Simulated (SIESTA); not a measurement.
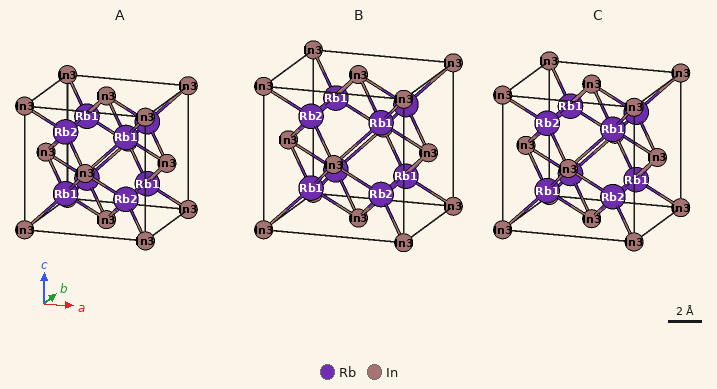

3 geometries from one relaxation of solid Rb2In (a generated structure, set up in Fm-3m), in shuffled order. The picture is a ball-and-stick view of the conventional cell (4 times the calculation's cell), seen slightly off an axis. Lengths and directions refer to the drawn axes.

The run lets cell and atoms move.

All numbers below come from Kohn-Sham DFT of a periodic cell, PBEsol, PseudoDojo 0.4 standard, converted to PSML (SIESTA 5.4.2). Settings: k-point mesh 4 × 4 × 4; occupations fermi-dirac; smearing width 0.05 eV; basis DZP; no spin polarisation.

Q: Put them in the order of the run, from the start to the converged end.

A: A, C, B. They are steps 0, 2, 5, at +321 meV per atom, +50.6 meV per atom relative to the last. No atom moves by more than 0.005 Å relative to the cell. The drawn cell changes as follows: a = b = c 7.937 → 9.201 Å (+15.9 %); the volume changes by +55.8 %. Some distances before and after: Rb1–In3 3.437 → 3.984 Å. The space group stays Fm-3m (No. 225). The energy falls by 321 meV per atom in 5 geometry steps. Pressure: 6.49 GPa at the start and 0.01 GPa at the end. Cost: 100 s on 1 thread of Arm Neoverse V2 (shared host), peak memory 0.33 GiB.
